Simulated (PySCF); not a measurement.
Pd³⁺: atomic calculation

- system: Pd³⁺, configuration 1s2 2s2 2p6 3s2 3p6 3d10 4s2 4p6 4d7, multiplicity 4.
- method: unrestricted LDA, aug-cc-pVTZ-PP with ECP28, scalar-relativistic core potential (PySCF)

### Input file
```python
from pyscf import gto, scf, dft, mp, cc
mol = gto.M(atom="Pd 0 0 0", charge=3, spin=3, symmetry="D2h",
            basis="aug-cc-pVTZ-PP",
            ecp="aug-cc-pVTZ-PP")
mf = dft.UKS(mol, xc="LDA,VWN")
mf.irrep_nelec = {'Ag': (3, 2), 'B1g': (1, 1), 'B2g': (1, 0), 'B3g': (1, 0), 'B1u': (1, 1), 'B2u': (1, 1), 'B3u': (1, 1)}
mf.kernel()
```

The script is an equivalent of what the driver set up; the driver started from orbitals of its own, so the log can be shorter than this script's would be, and it computed the properties (radii, ⟨L²⟩, response) afterwards. It held the occupations shell by shell, which the script's counts by irreducible representation don't always enforce.

Hardware: 1 CPU thread, shared host.

### The program's output (extracts)
```
damping factor = 0
level_shift factor = 0
DIIS = <class 'pyscf.scf.diis.CDIIS'>
diis_start_cycle = 1
diis_space = 10
diis_damp = 0
SCF conv_tol = 1e-09
SCF conv_tol_grad = None
number electrons alpha = 9  beta = 6
XC functionals = LDA,VWN
    P. A. M. Dirac.,  Math. Proc. Cambridge Philos. Soc. 26, 376 (1930)
    F. Bloch.,  Z. Phys. 57, 545 (1929)
    S. H. Vosko, L. Wilk, and M. Nusair.,  Can. J. Phys. 58, 1200 (1980)
cycle= 1 E= -124.905371464917  delta_E= -0.00443  |g|= 0.0745  |ddm|= 0.145
cycle= 2 E= -124.905798075253  delta_E= -0.000427  |g|= 0.0625  |ddm|= 0.0608
cycle= 3 E= -124.906651965478  delta_E= -0.000854  |g|= 0.000696  |ddm|= 0.0292
cycle= 4 E= -124.906652094811  delta_E= -1.29e-07  |g|= 2.75e-05  |ddm|= 0.000351
cycle= 5 E= -124.906652095017  delta_E= -2.06e-10  |g|= 6.63e-07  |ddm|= 1.41e-05
converged SCF energy = -124.906652095017  <S^2> = 3.7506009  2S+1 = 4.0003005
```

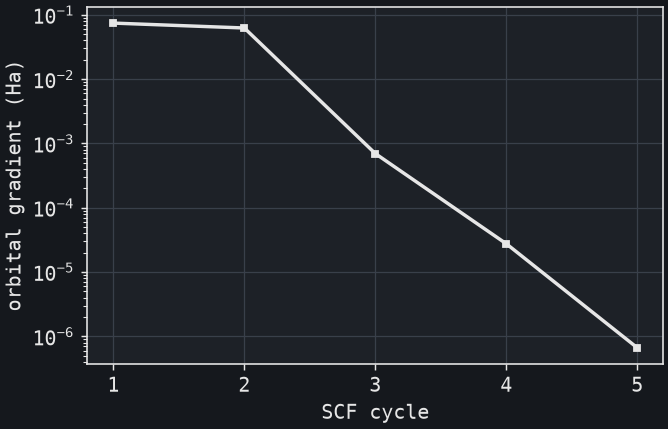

Fig. 1: Convergence: orbital gradient against the SCF cycle. The residual falls at every step. It goes from 0.074 to 6.6×10⁻⁷ in 5 steps.

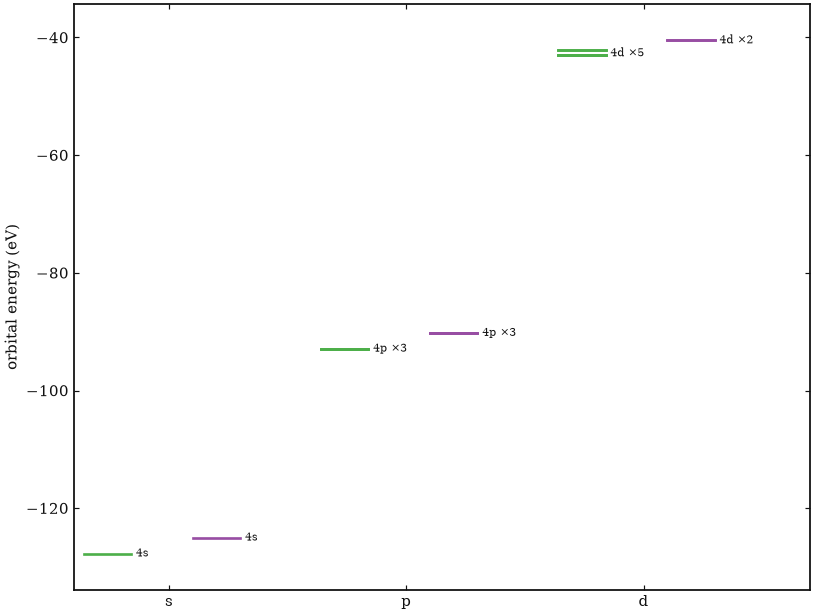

Fig. 2: Orbital energies of the mean field, from the top down to −127.7 eV, by angular momentum, α spin at the left of each column and β at the right; ×n counts the orbitals under one label. The highest filled orbital is 4d β at −40.5 eV, the lowest empty one d β at −40.1 eV.

### Results in brief

- outcome: converged
- total energy (valence electrons, under a core potential): −124.906652 hartree
- ⟨S²⟩: 3.751
- ⟨L²⟩: 12.01
- SCF iterations: 5
- CPU time: 0.76 s (integrals apart)
